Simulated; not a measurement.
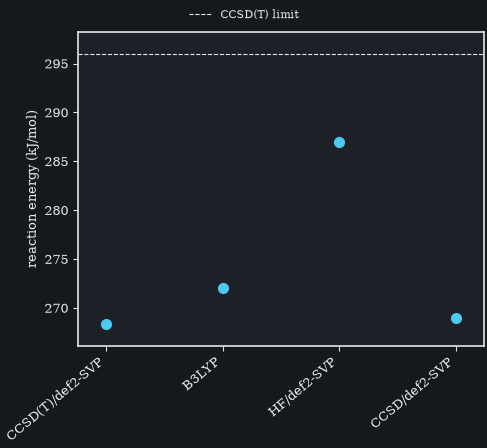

Electronic reaction energy of CH₅BrOSi (C[SiH](O)Br) → HBr (Br) + CH₄OSi (C[Si]O) [singlet] (SMILES in brackets) at several levels (functionals in def2-TZVPP unless a basis is named), isolated molecules at PBE0-D4 triple-zeta geometries, minima by their frequencies, no zero-point or thermal terms. The line is frozen-core CCSD(T) at the basis limit (MP2 extrapolated from triple and quadruple zeta, plus CCSD(T) less MP2 in a smaller set). The distance of CCSD(T)/def2-SVP, HF/def2-SVP and CCSD/def2-SVP to the limit includes basis error. The limit lies 10.0 kJ/mol from CCSD(T)/def2-TZVPP, so the line itself is uncertain by a part of that.

> What range do the values span, the line included?

From 268.4 kJ/mol (CCSD(T)/def2-SVP) to 296.0 kJ/mol (CCSD(T) limit).

> What do zero-point energy and temperature add?

Zero-point change −14.4 kJ/mol; at 298.15 K and 1 bar the CCSD(T) limit plus thermal terms gives an enthalpy of reaction of 286.0 and a free energy of 241.4 kJ/mol (harmonic PBE0-D4 modes, ideal gas).

Known limits of this run: no scalar relativity up to krypton; outer-core shells are correlated without core-valence functions, which makes the correlated values less sure.
